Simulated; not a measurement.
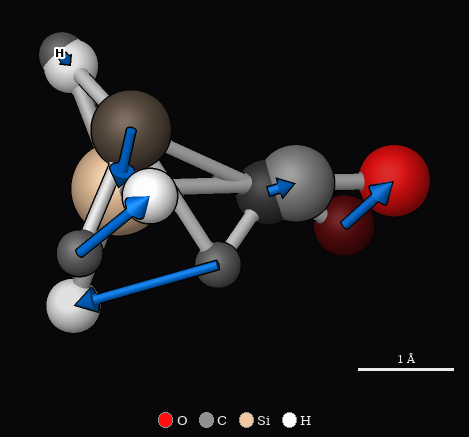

A relaxation of CH$_{3}$OSi (charge +1). The starting structure is drawn faded, the final one solid; blue arrows show the displacements, at their true length. The two geometries are superimposed by the best rigid fit.

The picture is a ball-and-stick view, seen at a tilt.

The run was meant to prepare an end point of a later path (hydrogen shift) calculation, from a guessed geometry; whether the relaxed structure still is that end point isn't judged here.

Level of theory: RKS B3LYP/def2-SVP. (no spin polarisation; force threshold 0.02 eV/Å; at most 50 steps)

**Describe the change and its energy.**

The atom that moves furthest after the best rigid fit is an H atom (1.65 Å). Largest moves by element: H 1.65 Å, Si 0.77 Å, O 0.75 Å, C 0.31 Å. Near-neighbour distances that change, for instance: C–H 1.090 → 2.675 Å, H–Si 1.802 → 1.478 Å, C–Si 1.979 → 2.016 Å, H–Si 1.459 → 1.478 Å. Bonds break: C–H (1.09 → 2.68 Å). Bond angles that change, for instance: C–Si–H 33.1° → 98.8°, H–Si–H 65.2° → 117.7°. The energy falls by 399.8 kJ/mol in 17 geometry steps. The largest force component goes from 5.5 to 0.015 eV/Å.

Timing: the B3LYP/def2-SVP relaxation behind this (6 atoms in its input) took 17 s on one thread of Intel Xeon 6975P-C (Granite Rapids), with a peak memory of 0.14 GiB. The command was `dft run input.yaml --threads 1 --pin off --max-ram 2048MiB --backend cpu --events-out ev --progress --plain --runs-dir out`. The host was shared, so the time is rough. The program was a development build.
